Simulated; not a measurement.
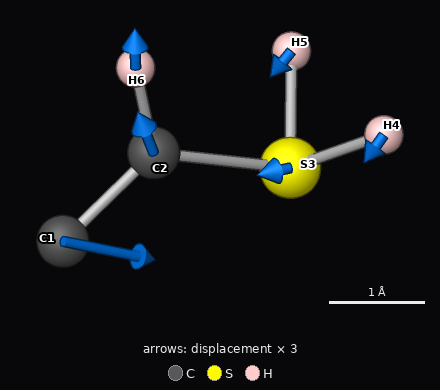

A relaxation of C$_{2}$H$_{3}$S (charge +1). The starting structure is drawn; blue arrows show the displacements, magnified 3 times. The two geometries are superimposed by the best rigid fit.

Style: ball-and-stick. Shown at a tilt.

It is one of the separated reactants of a reaction.

Method: RKS PBE0-D4/def2-TZVP. (force threshold 0.005 eV/Å; at most 200 steps)

Describe the change and its energy.

Answer. C1 moves most after the best rigid fit: 0.41 Å. By element the largest moves are C 0.41 Å, H 0.16 Å, S 0.14 Å. Near-neighbour distances that change, for instance: C1–S3 2.734 → 2.245 Å, C2–H6 1.118 → 1.085 Å, C1–C2 1.335 → 1.311 Å, S3–H4 1.380 → 1.357 Å. Among the angles between lasting bonds that change: C1–C2–S3 123.4° → 92.2°, C1–C2–H6 114.0° → 142.0°, S3–C2–H6 122.6° → 125.8°. Over 11 accepted moves (12 points after the start) the energy falls by 7.32 kJ/mol. Largest force component: 0.82 eV/Å at the start, 0.0036 eV/Å at the end. The line search rejected the trial step at point 4 of the run.

Run time: the PBE0-D4/def2-TZVP run behind this (6 atoms in its input) took 28 s of wall time on 2 threads of Intel Xeon Platinum 8375C. The command was `dft run in.yaml --threads 2 --pin off --events-out ev --progress --plain --max-ram 4352MiB`. The host was shared, so the time is rough. The program was a development build.
